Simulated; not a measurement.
# CH4AlI: rigid scan of one bond length from a Python script

Wanted for CH4AlI: a rigid scan of one bond length.

Computed with an electronic-structure code through its Python package. Level of theory: PBE/def2-SVP.

### Step 1. The system

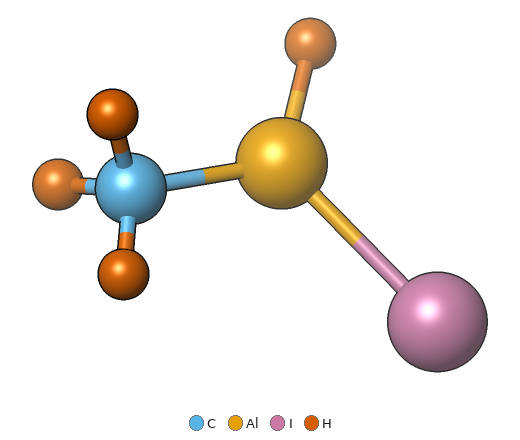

The starting structure, viewed from a chosen angle; carbon blue, aluminium amber, iodine pink, hydrogen orange.

No structure file is read: the coordinates are typed or built in the script.

### Step 2. The code

Contents of scan.py:

```python
"""Stretching a bond of CH4AlI, the rest held rigid."""

import logging
import sys

import dft as az
import numpy as np

logging.basicConfig(stream=sys.stdout, format="%(name)s: %(message)s")
logger = logging.getLogger("run")
logger.setLevel(logging.INFO)


def main() -> None:
    geometry_ang = [
        ("C", (-0.7625, 0.443, -0.3256)),
        ("Al", (0.9127, -0.3674, 0.1654)),
        ("I", (0.9364, -2.1754, 1.9918)),
        ("H", (-0.6759, 1.5915, -0.1609)),
        ("H", (-1.626, 0.0492, 0.259)),
        ("H", (-1.0164, 0.3161, -1.4126)),
        ("H", (2.2928, 0.075, -0.5629)),
    ]
    mol = az.Crystal.molecule()
    for symbol, xyz in geometry_ang:
        mol = mol.atom(symbol, xyz)

    symbols = [site.symbol for site in mol.cartesian_sites]
    start = np.array([site.position_ang for site in mol.cartesian_sites])
    axis = (start[6] - start[1]) / np.linalg.norm(start[6] - start[1])
    moving = [6]
    lengths, energies = [1.427, 1.492, 1.557, 1.622, 1.687, 1.752, 1.817, 1.914], []
    for length in lengths:
        xyz = start.copy()
        xyz[moving] += (length - np.linalg.norm(start[6] - start[1])) * axis
        point = az.Crystal.molecule()
        for symbol, place in zip(symbols, xyz):
            point = point.atom(symbol, place.tolist())
        base = point.calculation().basis(gaussian="def2-SVP").functional("pbe").accuracy("medium")
        report = base.run(threads=1).report
        energies.append(report["free_energy_ev"])
        logger.info(f"r = {length:6.3f} A  E = {energies[-1]:.5f} eV  <S^2> = {abs(report['mean_field']['state']['spin_squared']):.3f}")

    # quartic fit about the minimum
    fit = np.polynomial.Polynomial.fit(lengths, np.array(energies) - min(energies), 4).convert()
    roots = [r.real for r in fit.deriv().roots() if abs(r.imag) < 1e-9 and fit.deriv(2)(r.real) > 0]
    r_e = min(roots, key=lambda r: abs(r - lengths[int(np.argmin(energies))]))
    logger.info(f"minimum of the fit at {r_e:.4f} A, force constant {fit.deriv(2)(r_e):.2f} eV/A^2")


if __name__ == "__main__":
    main()
```

### Step 3. Running it

On the command line:

```bash
$ python scan.py
```

Log:

```text
run: r =  1.427 A  E = -15792.54128 eV  <S^2> = 0.000
run: r =  1.492 A  E = -15792.69245 eV  <S^2> = 0.000
run: r =  1.557 A  E = -15792.76219 eV  <S^2> = 0.000
run: r =  1.622 A  E = -15792.76856 eV  <S^2> = 0.000
run: r =  1.687 A  E = -15792.72609 eV  <S^2> = 0.000
run: r =  1.752 A  E = -15792.64634 eV  <S^2> = 0.000
run: r =  1.817 A  E = -15792.53852 eV  <S^2> = 0.000
run: r =  1.914 A  E = -15792.34076 eV  <S^2> = 0.000
run: minimum of the fit at 1.5963 A, force constant 12.86 eV/A^2
```

It took 9.8 s on 1 thread of Intel Xeon Platinum 8375C at 2.90GHz (Ice Lake), shared host; peak memory 0.19 GiB.

Lines on the test bed's own set-up are left out of the output.

### Step 4. What each run gave

The 8 runs, in the order started:

```tsv
run	distance (Å)	energy from run 4 (eV)	SCF cycles	CPU time (s)
1	1.43	0.2273	15	1.1
2	1.49	0.0761	15	1.1
3	1.56	0.0064	15	1.1
4	1.62	0.0000	15	1.2
5	1.69	0.0425	16	1.2
6	1.75	0.1222	16	1.1
7	1.82	0.2300	16	1.1
8	1.91	0.4278	17	1.2
```

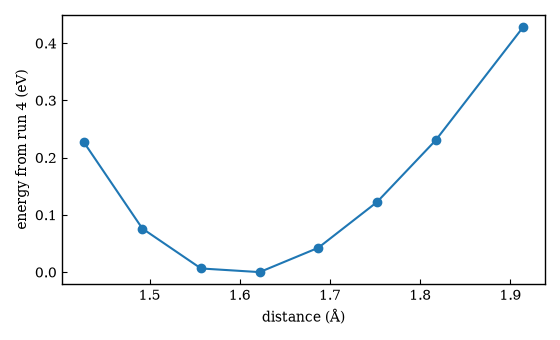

Energy against distance; lines join the points.

### Step 5. Results

```
                        quantity     value
bond length at the fit's minimum  1.5963 Å
                   runs compared         8
                 range of energy  0.428 eV
      lowest point, distance (Å)      1.62
```

What this shows: The curve has its lowest point inside the range, at 1.62. The ends stand 0.227 and 0.428 eV above it. The distance scanned is the script's pair 1, 6. Reading the output:
- The rest of the molecule is held rigid at a force-field or estimated start geometry, and the basis set is modest; single-reference methods fail as a bond breaks.
- def2 sets replace the cores of elements past krypton by effective core potentials.
- The orbitals are restricted, so S² is zero by construction.
